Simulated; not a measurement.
## Geometry relaxation, with input and output: W (part 1 of 2)

W (P6₃/mmc, 2 atoms in the cell), computed with DFT, PBE, PAW with the program's default frozen-core files, scalar-relativistic, no spin polarisation.

Its volume is 0.92 times that of the source entry. It belongs to a series of runs on one base structure; here: shape and atoms relaxed at 0.92 of the volume.

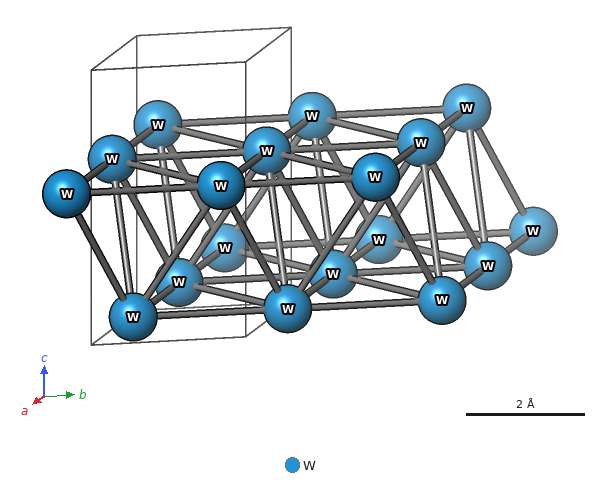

The structure as given in the input (ball-and-stick view of the cell of the calculation, repeated 3 × 3 × 1, seen slightly off an axis). Near neighbours in the crystal (not all of them lie inside the picture): W has 12 W at 2.70 to 2.87 Å.

### Results in brief

```json
{"quantity": "outcome", "value": "converged"}
{"quantity": "space group (tolerance 0.01 Å)", "value": "P6₃/mmc (194)"}
{"quantity": "electrons treated", "value": "28"}
{"quantity": "free energy", "value": "−20768.4693 eV"}
{"quantity": "Fermi energy", "value": "23.333 eV"}
{"quantity": "pressure", "value": "27.16 GPa"}
{"quantity": "final volume", "value": "30.40 Å³"}
{"quantity": "largest force (length of the vector) at the end", "value": "under 0.001 eV/Å"}
{"quantity": "final cell", "value": "a = 2.713 Å, b = 2.713 Å, c = 4.768 Å, α = 90.00°, β = 90.00°, γ = 120.00°"}
{"quantity": "hardware", "value": "1 thread of Intel Xeon (Sapphire Rapids), 64 GiB of memory available, shared host"}
{"quantity": "wall time", "value": "19 s"}
{"quantity": "peak memory", "value": "0.43 GiB"}
```

### Remarks

Spin–orbit coupling is left out, which matters for W. The cell is under a pressure of 27 GPa at this level, so it is not at its equilibrium volume.

### The input
```yaml
crystal:
  lattice:
    - [2.7019012114, 0.0, 0.0]
    - [-1.3509506057, 2.3399150876, 0.0]
    - [0.0, 0.0, 4.8082275184]
  atoms:
    - { symbol: W, position: [0.3333333333, 0.6666666667, 0.25] }
    - { symbol: W, position: [0.6666666667, 0.3333333333, 0.75] }
kpoints:
  mp_grid: { grid: [17, 17, 9] }
scf:
  occupations: { method: fermi_dirac, width: 0.1 }
hamiltonian:
  xc: pbe
  pseudopotentials: { kind: paw }
output:
  forces: true
  stress: true
  write_density: true
  write_potential: true
  elf: true
  volumetric_format: npy
relax:
  f_tol: 0.005
  max_steps: 30
  cell: { stress_tol: 0.04, fix: [volume] }
```

Run as:
```bash
dft run input.yaml --threads 1 --pin off --max-ram 2048MiB --backend cpu --events-out ev --progress --plain --runs-dir out
```

### Log
```
Engine: dft, x86_64-unknown-linux-gnu
Pseudopotentials: kind: paw
Pseudopotential: W, paw, valence charge 14, recommended cutoff 420 eV (normal), W.paw
Functional definition: PBE
  parameter kappa = 0.804
  parameter beta = 0.06672455060314922
  exchange = pbe_x(kappa = kappa, mu = beta*pi^2/3)
  correlation = pbe_c(beta = beta)
Crystal: 2 atoms, lattice volume = 30.399 Å³
Basis set: ecut = 420 eV, 599 PW (Γ), exchange–correlation on 40×40×72 points (8 copies of the dense FFT grid, shifted against one another)
Bands: 18, of which v1, the nominal top of the filled ones, is band 14 counted from 1 (13 counted from 0)
Symmetry: 24 space group operations
Space group: P63/mmc (ITA 194), of the structure as read, at distance tolerance 3.1e-5 Å
k-points: 165 of 2601
Non-local potential: W, projectors of the file, l = 0: 3, l = 1: 2, l = 2: 2, l = 3: 1
PAW form: soft (Blöchl's): semilocal exchange-correlation on the pseudo side does not see the compensation charge
PAW one-centre angular grid: W, 590 points (default); XC on 64 Gauss nodes
Initial density: superposition of atomic densities (neutral atoms: chi_scale 0, normalization atom), corrected by the library's trained network
Initial wavefunctions: pseudopotential atomic-orbital guess
Functional: x = pbe(κ = 0.804, μ = 0.2195149727645171), c = pbe(β = 0.06672455060314922)
SCF iter   1: F=—  HF=-20768.469172 eV  |F-HF|=—  |Δ(HF+E_count)|=         —  Δρ=7.86e-3  dr2=1.64e-2  ethr=1.77e-3  ⟨swp⟩=5.0  Hψ=12799  notcnv=0
preconditioner: auto → Kerker (q_TF=auto, 2.691 Å⁻¹)  [metal: Δε(μ)=0.028 eV  Ē_g=5.724 eV  σ=0.100 eV  W_gap=0.07  n_scr=10 (ndim 8)  ℏωp=23.3 eV  f_vac=0.000  D(μ)=1.88/eV (n_scr^D=22)]
SCF iter   2: F=—  HF=-20768.467006 eV  |F-HF|=—  |Δ(HF+E_count)|=   2.17e-3  Δρ=5.07e-3  dr2=7.08e-3  ethr=5.85e-5  ⟨swp⟩=1.0  Hψ=4294  notcnv=0
SCF iter   3: F=—  HF=-20768.465165 eV  |F-HF|=—  |Δ(HF+E_count)|=   1.84e-3  Δρ=5.63e-4  dr2=5.63e-5  ethr=2.53e-5  ⟨swp⟩=2.0  Hψ=3982  notcnv=0
SCF iter   4: F=—  HF=-20768.465159 eV  |F-HF|=—  |Δ(HF+E_count)|=   6.11e-6  Δρ=1.20e-4  dr2=3.55e-6  ethr=2.01e-7  ⟨swp⟩=2.0  Hψ=5196  notcnv=0
iter 5 did not close the SCF: its close was put off for the readings that it lacked (scf_convergence_deferred on its scf_iter line)
SCF iter   5: F=-20768.465158 eV  HF=-20768.465158 eV  |F-HF|=1.92e-8  |Δ(HF+E_count)|=   7.61e-7  Δρ=2.61e-5  dr2=8.44e-8  ethr=1.27e-8  ⟨swp⟩=2.0  Hψ=4012  notcnv=0
SCF iter   6: F=-20768.465158 eV  HF=-20768.465158 eV  |F-HF|=2.26e-10  |Δ(HF+E_count)|=   2.65e-8  Δρ=2.37e-6  dr2=7.15e-10  ethr=3.01e-10  ⟨swp⟩=6.0  Hψ=17830  notcnv=0
SCF 1 converged in 6 iterations: F = -20768.465158 eV  dr2 = 7.15e-10
  greatest PAW one-centre occupation: 1.000 electrons in one spin orbital (limit 2), on the W atom at site 1 (counted from 0), in its partial waves of l = 0
relax step   1: F+E_penalty+E_count = -20768.46515825 eV  Δ(F+E_penalty+E_count) = +0.000e0 eV  max|allowed force component| = 6.014e-17 eV/Å  Δτ_max = 0.0000 Å  P = +27.677 GPa  Ω = 30.399 Å³  fix = [volume]  reactions: volume +27.677 GPa  (6 SCF iters, dr2 threshold 1.00e-7 eV, accepted)
Basis set: ecut = 420 eV, 597 PW (Γ), exchange–correlation on 40×40×72 points (8 copies of the dense FFT grid, shifted against one another)
Initial density: handed on by an earlier stage of this run
Initial wavefunctions: those handed on with the density
iter 1 solved again at ethr=2.95e-5 eV; its pass at ethr=3.10e-3 eV (dr2=8.27e-3 eV) is discarded
SCF iter   1: F=—  HF=-20768.466213 eV  |F-HF|=—  |Δ(HF+E_count)|=         —  Δρ=5.76e-3  dr2=8.58e-3  ethr=2.95e-5  ⟨swp⟩=1.0  Hψ=17306  notcnv=0
preconditioner: auto → Kerker (q_TF=auto, 2.691 Å⁻¹)  [metal: Δε(μ)=0.017 eV  Ē_g=5.720 eV  σ=0.100 eV  W_gap=0.04  n_scr=10 (ndim 8)  ℏωp=23.3 eV  f_vac=0.000  D(μ)=2.09/eV (n_scr^D=22)]
SCF iter   2: F=—  HF=-20768.464167 eV  |F-HF|=—  |Δ(HF+E_count)|=   2.05e-3  Δρ=3.28e-3  dr2=2.93e-3  ethr=2.95e-5  ⟨swp⟩=1.0  Hψ=2970  notcnv=0
SCF iter   3: F=—  HF=-20768.463124 eV  |F-HF|=—  |Δ(HF+E_count)|=   1.04e-3  Δρ=3.39e-4  dr2=1.59e-5  ethr=1.05e-5  ⟨swp⟩=2.4  Hψ=4265  notcnv=0
SCF iter   4: F=—  HF=-20768.463123 eV  |F-HF|=—  |Δ(HF+E_count)|=   1.18e-6  Δρ=3.39e-5  dr2=1.75e-7  ethr=5.69e-8  ⟨swp⟩=2.4  Hψ=5280  notcnv=0
iter 5 did not close the SCF: its close was put off for the readings that it lacked (scf_convergence_deferred on its scf_iter line)
SCF iter   5: F=-20768.463123 eV  HF=-20768.463123 eV  |F-HF|=2.20e-9  |Δ(HF+E_count)|=   4.13e-8  Δρ=6.10e-6  dr2=3.74e-9  ethr=6.24e-10  ⟨swp⟩=2.3  Hψ=3994  notcnv=0
SCF iter   6: F=-20768.463123 eV  HF=-20768.463123 eV  |F-HF|=4.00e-11  |Δ(HF+E_count)|=   2.51e-9  Δρ=6.98e-7  dr2=7.04e-11  ethr=1.34e-11  ⟨swp⟩=5.1  Hψ=16238  notcnv=0
SCF 2 converged in 6 iterations: F = -20768.463123 eV  dr2 = 7.04e-11
relax step   2: F+E_penalty+E_count = -20768.46312315 eV  Δ(F+E_penalty+E_count) = +2.035e-3 eV  max|allowed force component| = 6.476e-17 eV/Å  Δτ_max = 0.0000 Å  P = +26.627 GPa  Ω = 30.399 Å³  energy of the carried Pulay correction = -5.513e-6 eV  fix = [volume]  (6 SCF iters, dr2 threshold 2.00e-7 eV, rejected (line search))
iter 1 solved again at ethr=9.12e-6 eV; its pass at ethr=3.10e-3 eV (dr2=2.55e-3 eV) is discarded
SCF iter   1: F=—  HF=-20768.470180 eV  |F-HF|=—  |Δ(HF+E_count)|=         —  Δρ=3.12e-3  dr2=2.51e-3  ethr=9.12e-6  ⟨swp⟩=1.1  Hψ=16545  notcnv=0
preconditioner: auto → Kerker (q_TF=auto, 2.691 Å⁻¹)  [metal: Δε(μ)=0.003 eV  Ē_g=5.732 eV  σ=0.100 eV  W_gap=0.01  n_scr=10 (ndim 8)  ℏωp=23.3 eV  f_vac=0.000  D(μ)=1.95/eV (n_scr^D=22)]
SCF iter   2: F=—  HF=-20768.469577 eV  |F-HF|=—  |Δ(HF+E_count)|=   6.03e-4  Δρ=1.77e-3  dr2=8.48e-4  ethr=8.98e-6  ⟨swp⟩=1.0  Hψ=2970  notcnv=0
SCF iter   3: F=—  HF=-20768.469270 eV  |F-HF|=—  |Δ(HF+E_count)|=   3.07e-4  Δρ=1.80e-4  dr2=5.23e-6  ethr=3.03e-6  ⟨swp⟩=2.5  Hψ=4110  notcnv=0
SCF iter   4: F=—  HF=-20768.469268 eV  |F-HF|=—  |Δ(HF+E_count)|=   2.24e-6  Δρ=2.07e-5  dr2=4.11e-8  ethr=1.87e-8  ⟨swp⟩=2.5  Hψ=5438  notcnv=0
SCF iter   5: F=—  HF=-20768.469270 eV  |F-HF|=—  |Δ(HF+E_count)|=   1.85e-6  Δρ=3.21e-6  dr2=1.13e-9  ethr=1.47e-10  ⟨swp⟩=1.6  Hψ=3173  notcnv=0
SCF iter   6: F=—  HF=-20768.469270 eV  |F-HF|=—  |Δ(HF+E_count)|=  7.75e-10  Δρ=4.13e-7  dr2=2.45e-11  ethr=4.05e-12  ⟨swp⟩=2.4  Hψ=4258  notcnv=0
SCF iter   7: F=-20768.469270 eV  HF=-20768.469270 eV  |F-HF|=1.46e-11  |Δ(HF+E_count)|=  2.55e-11  Δρ=5.90e-8  dr2=8.36e-13  ethr=1.00e-12  ⟨swp⟩=5.6  Hψ=12054  notcnv=0
SCF 3 converged in 7 iterations: F = -20768.469270 eV  dr2 = 8.36e-13
relax step   3: F+E_penalty+E_count = -20768.46926971 eV  Δ(F+E_penalty+E_count) = -4.111e-3 eV  max|allowed force component| = 1.110e-16 eV/Å  Δτ_max = 0.0000 Å  P = +27.127 GPa  Ω = 30.399 Å³  energy of the carried Pulay correction = -2.599e-6 eV  fix = [volume]  reactions: volume +27.127 GPa  (7 SCF iters, accepted)
iter 1 solved again at ethr=1.75e-8 eV; its pass at ethr=3.10e-3 eV (dr2=4.91e-6 eV) is discarded
SCF iter   1: F=—  HF=-20768.469291 eV  |F-HF|=—  |Δ(HF+E_count)|=         —  Δρ=1.70e-4  dr2=7.65e-6  ethr=1.75e-8  ⟨swp⟩=2.0  Hψ=15993  notcnv=0
preconditioner: auto → Kerker (q_TF=auto, 2.691 Å⁻¹)  [metal: Δε(μ)=0.016 eV  Ē_g=5.731 eV  σ=0.100 eV  W_gap=0.04  n_scr=10 (ndim 8)  ℏωp=23.3 eV  f_vac=0.000  D(μ)=1.95/eV (n_scr^D=22)]
SCF iter   2: F=—  HF=-20768.469289 eV  |F-HF|=—  |Δ(HF+E_count)|=   2.48e-6  Δρ=9.48e-5  dr2=2.48e-6  ethr=1.75e-8  ⟨swp⟩=1.0  Hψ=2993  notcnv=0
iter 3 did not close the SCF: its close was put off for the readings that it lacked (scf_convergence_deferred on its scf_iter line)
SCF iter   3: F=-20768.469288 eV  HF=-20768.469288 eV  |F-HF|=8.87e-9  |Δ(HF+E_count)|=   9.29e-7  Δρ=1.05e-5  dr2=2.63e-8  ethr=8.84e-9  ⟨swp⟩=2.6  Hψ=3951  notcnv=0
iter 4 did not close the SCF: its close was put off for the readings that it lacked (scf_convergence_deferred on its scf_iter line)
SCF iter   4: F=-20768.469288 eV  HF=-20768.469288 eV  |F-HF|=9.82e-11  |Δ(HF+E_count)|=   9.95e-9  Δρ=1.83e-6  dr2=4.34e-10  ethr=9.41e-11  ⟨swp⟩=2.3  Hψ=4430  notcnv=0
iter 5 did not close the SCF: its close was put off for the readings that it lacked (scf_convergence_deferred on its scf_iter line)
SCF iter   5: F=-20768.469288 eV  HF=-20768.469288 eV  |F-HF|=1.82e-11  |Δ(HF+E_count)|=  1.16e-10  Δρ=2.36e-7  dr2=7.11e-12  ethr=1.55e-12  ⟨swp⟩=2.4  Hψ=4755  notcnv=0
SCF iter   6: F=-20768.469288 eV  HF=-20768.469288 eV  |F-HF|=3.64e-12  |Δ(HF+E_count)|=  2.18e-11  Δρ=2.71e-8  dr2=1.09e-13  ethr=1.00e-12  ⟨swp⟩=4.0  Hψ=12286  notcnv=0
SCF 4 converged in 6 iterations: F = -20768.469288 eV  dr2 = 1.09e-13
relax step   4: F+E_penalty+E_count = -20768.46928782 eV  Δ(F+E_penalty+E_count) = -1.811e-5 eV  max|allowed force component| = 2.313e-18 eV/Å  Δτ_max = 0.0000 Å  P = +27.159 GPa  Ω = 30.399 Å³  energy of the carried Pulay correction = -2.436e-6 eV  fix = [volume]  reactions: volume +27.159 GPa  (6 SCF iters, dr2 threshold 1.28e-7 eV, accepted)
Basis set: ecut = 420 eV, 597 PW (Γ), exchange–correlation on 40×40×64 points (8 copies of the dense FFT grid, shifted against one another)
Initial wavefunctions: pseudopotential atomic-orbital guess (no wavefunctions were taken with the density)
iter 1 solved again at ethr=3.51e-8 eV; its pass at ethr=3.10e-3 eV (dr2=9.82e-6 eV) is discarded
SCF iter   1: F=—  HF=-20768.469294 eV  |F-HF|=—  |Δ(HF+E_count)|=         —  Δρ=9.24e-5  dr2=7.20e-8  ethr=3.51e-8  ⟨swp⟩=3.7  Hψ=21531  notcnv=0
SCF iter   2: F=—  HF=-20768.469287 eV  |F-HF|=—  |Δ(HF+E_count)|=   6.81e-6  Δρ=4.71e-5  dr2=1.92e-8  ethr=2.57e-10  ⟨swp⟩=1.7  Hψ=3727  notcnv=0
SCF iter   3: F=—  HF=-20768.469288 eV  |F-HF|=—  |Δ(HF+E_count)|=   8.14e-7  Δρ=6.63e-7  dr2=3.18e-11  ethr=6.87e-11  ⟨swp⟩=1.5  Hψ=3486  notcnv=0
iter 4 did not close the SCF: its close was put off for the readings that it lacked (scf_convergence_deferred on its scf_iter line)
SCF iter   4: F=-20768.469288 eV  HF=-20768.469288 eV  |F-HF|=7.28e-12  |Δ(HF+E_count)|=  4.37e-11  Δρ=1.27e-7  dr2=1.11e-12  ethr=1.00e-12  ⟨swp⟩=1.7  Hψ=3560  notcnv=0
iter 5 did not close the SCF: its close was put off for the readings that it lacked (scf_convergence_deferred on its scf_iter line)
SCF iter   5: F=-20768.469288 eV  HF=-20768.469288 eV  |F-HF|=0.00e0  |Δ(HF+E_count)|=  1.82e-11  Δρ=1.64e-8  dr2=2.50e-14  ethr=1.00e-12  ⟨swp⟩=1.0  Hψ=2970  notcnv=0
iter 6 did not close the SCF: its close was put off for the readings that it lacked (scf_convergence_deferred on its scf_iter line)
SCF iter   6: F=-20768.469288 eV  HF=-20768.469288 eV  |F-HF|=0.00e0  |Δ(HF+E_count)|=  1.09e-11  Δρ=2.77e-9  dr2=9.90e-16  ethr=1.00e-12  ⟨swp⟩=1.0  Hψ=2970  notcnv=0
iter 7 did not close the SCF: its close was put off for the readings that it lacked (scf_convergence_deferred on its scf_iter line)
SCF iter   7: F=-20768.469288 eV  HF=-20768.469288 eV  |F-HF|=0.00e0  |Δ(HF+E_count)|=  7.28e-12  Δρ=2.38e-10  dr2=7.00e-18  ethr=1.00e-12  ⟨swp⟩=1.0  Hψ=2970  notcnv=0
SCF iter   8: F=-20768.469288 eV  HF=-20768.469288 eV  |F-HF|=1.46e-11  |Δ(HF+E_count)|=  7.28e-12  Δρ=8.47e-11  dr2=5.91e-19  ethr=1.00e-12  ⟨swp⟩=2.4  Hψ=7757  notcnv=0
SCF 5 converged in 8 iterations: F = -20768.469288 eV  dr2 = 5.91e-19
relax step   5: F+E_penalty+E_count = -20768.46928797 eV  Δ(F+E_penalty+E_count) = -1.469e-7 eV  max|allowed force component| = 2.313e-18 eV/Å  Δτ_max = 0.0000 Å  P = +27.157 GPa  Ω = 30.399 Å³  fix = [volume]  reactions: volume +27.157 GPa  stress off target by 1.58e-3 GPa on what of the cell is left free  SCF on the basis re-selected at this cell (its energy is not comparable with the rows above)  (8 SCF iters)
```
